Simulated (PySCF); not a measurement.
# USVWN5/aug-cc-pVTZ run of OF (Oxygen monofluoride)

What is the vertical electron affinity of OF (Oxygen monofluoride) at USVWN5/aug-cc-pVTZ? The job is set up through a Python script.

The results are computed with PySCF 2.14.0.

1 further run of the same task is left out (set aside as unsound or not needed). Runs told in other sessions of the task aren't counted.

### Step 1. Starting point

OF has 2 atoms, charge 0, and is taken as a doublet. SMILES: `[O]F`. The coordinates come from a GFN2-xTB relaxation.

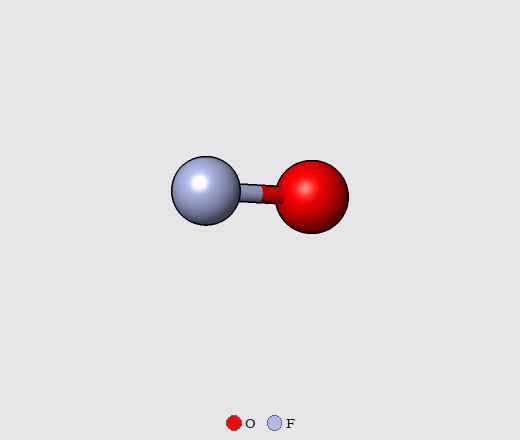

The structure, seen from a chosen angle (oxygen red, fluorine light blue).

### Step 2. The energy at USVWN5/aug-cc-pVTZ

File input.py:

```python
# Oxygen monofluoride
from pyscf import gto, dft

mol = gto.M(
    atom='O 0.000000 0.000000 0.000000; F 0.000000 0.000000 1.298450',
    spin=1,
    basis='aug-cc-pvtz',
    max_memory=1860,
    verbose=4,
)

calc0 = dft.UKS(mol)
calc0.xc = 'svwn'
calc0.grids.level = 5
calc0.conv_tol = 1e-10
calc0.kernel()
if not calc0.converged:
    calc0 = calc0.newton().run(calc0.mo_coeff, calc0.mo_occ)

etot = calc0.e_tot
print('E = %.10f Eh' % etot)
```

The run is started by

```bash
$ OMP_NUM_THREADS=1 python input.py
```

Standard output:

```text
PySCF version 2.14.0

[INPUT] num. atoms = 2
[INPUT] num. electrons = 17
[INPUT] charge = 0
[INPUT] spin (= nelec alpha-beta = 2S) = 1
[INPUT] symmetry False subgroup None
[INPUT] Mole.unit = angstrom
[INPUT] Symbol           X                Y                Z      unit          X                Y                Z       unit  Magmom
[INPUT]  1 O      0.000000000000   0.000000000000   0.000000000000 AA    0.000000000000   0.000000000000   0.000000000000 Bohr   0.0
[INPUT]  2 F      0.000000000000   0.000000000000   1.298450000000 AA    0.000000000000   0.000000000000   2.453714886442 Bohr   0.0

nuclear repulsion = 29.3432624946975
number of shells = 26
number of NR pGTOs = 116
number of NR cGTOs = 92
basis = aug-cc-pvtz
ecp = {}

[... 52 lines left out ...]
WARN: beta  nocc = 8  HOMO -0.253067955051443 >= LUMO -0.253031026715685
[... 6 lines left out ...]
WARN: beta  nocc = 8  HOMO -0.253466938257058 >= LUMO -0.253345228270072
[... 6 lines left out ...]
WARN: beta  nocc = 8  HOMO -0.252728660410218 >= LUMO -0.252674687469282
[... 6 lines left out ...]
WARN: beta  nocc = 8  HOMO -0.252971464793897 >= LUMO -0.252807227560008
[... 6 lines left out ...]
WARN: beta  nocc = 8  HOMO -0.253154950475352 >= LUMO -0.252904510188122
[... 6 lines left out ...]
WARN: beta  nocc = 8  HOMO -0.252699206763849 >= LUMO -0.252052688040392
[... 28 lines left out ...]
converged SCF energy = -173.782490223227  <S^2> = 0.75170398  2S+1 = 2.0017033
E = -173.7824902232 Eh
```

Run time: 4.2 s. Hardware: 1 thread of Intel Xeon 6975P-C (Granite Rapids), shared host; peak memory 0.29 GiB.

### Step 3. The singlet anion at the same level

File input.py:

```python
from pyscf import gto, dft

mol = gto.Mole()
mol.atom = '''
O        0.000000       0.000000       0.000000
F        0.000000       0.000000       1.298450
'''
mol.basis = 'aug-cc-pvtz'
mol.verbose = 3
mol.max_memory = 1860
mol.charge = -1
mol.build()

mf = dft.RKS(mol, xc='svwn')
mf.conv_tol = 1e-10
mf.grids.level = 5
mf.kernel()
if not mf.converged:
    mf = mf.newton().run(mf.mo_coeff, mf.mo_occ)

energy = mf.e_tot
print('E(%s) = %.9f' % ('SVWN5', energy))
```

The run is started by

```bash
$ OMP_NUM_THREADS=1 python input.py
```

Standard output:

```text
converged SCF energy = -173.849310318239
E(SVWN5) = -173.849310318
```

Wall time 2.3 s (1 thread of Intel Xeon 6975P-C (Granite Rapids), shared host); peak memory 0.29 GiB.

### Step 4. Summary of results

At USVWN5/aug-cc-pVTZ:

```
                                                            quantity          value
                                            doublet OF: total energy  -173.78249 Eh
                                           doublet OF: dipole moment         0.40 D
                      doublet OF: HOMO energy (highest over α and β)       -6.90 eV
                       doublet OF: LUMO energy (lowest over α and β)       -6.86 eV
                                                    doublet OF: ⟨S²⟩          0.752
                                         singlet anion: total energy  -173.84931 Eh
                                          singlet anion: HOMO energy        2.75 eV
                                          singlet anion: LUMO energy        5.67 eV
singlet anion: HOMO–LUMO gap (to an unbound level, set by the basis)        2.92 eV
                   vertical electron affinity (to the singlet anion)       1.818 eV
```

What this shows: At fixed nuclei the extra electron is bound by 1.82 eV (175 kJ/mol). The HOMO (singlet anion) lies at positive energy, 2.75 eV, from the functional's self-interaction, a short basis or an electron that isn't bound; only total energies against the neutral tell.
